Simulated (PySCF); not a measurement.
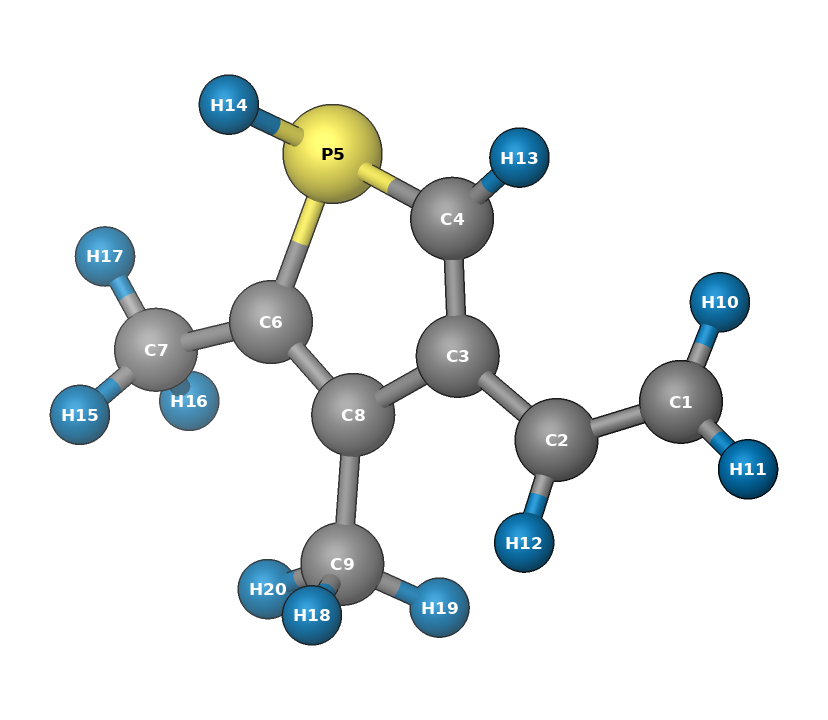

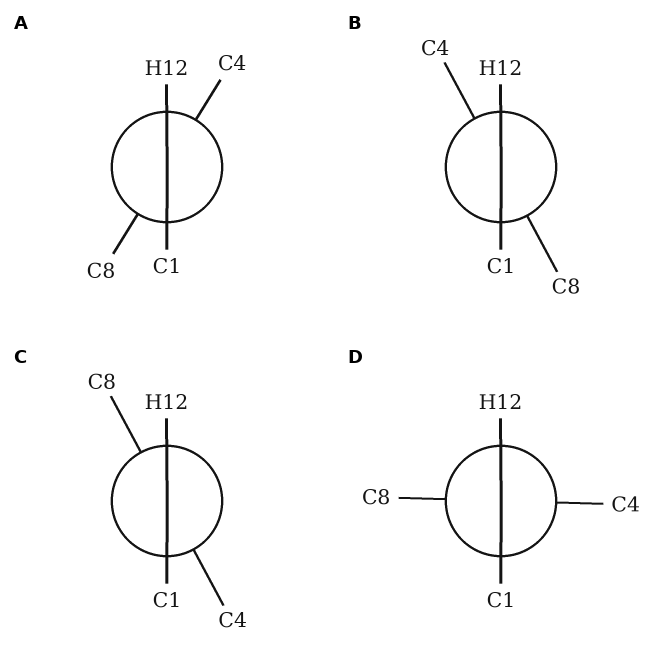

Distant atoms are faded towards the background colour. Bonds that would overlap in a projection are set slightly apart. The computed structure is the end point of a PBE0-D3(BJ)/def2-SVP optimisation. No frequency run is at hand to confirm it as a minimum.

Q: Which Newman projection shows the view along C2–C3, with C2 in front?

A: C. The torsion angle C1–C2–C3–C4 is −28°, synperiplanar.

Time and hardware: the PBE0-D3(BJ)/def2-SVP geometry optimisation behind this (20 atoms in its input) took 2.9 min of wall time on one thread of Arm Neoverse V1, with a peak memory of 0.82 GiB. The host was shared with other jobs.
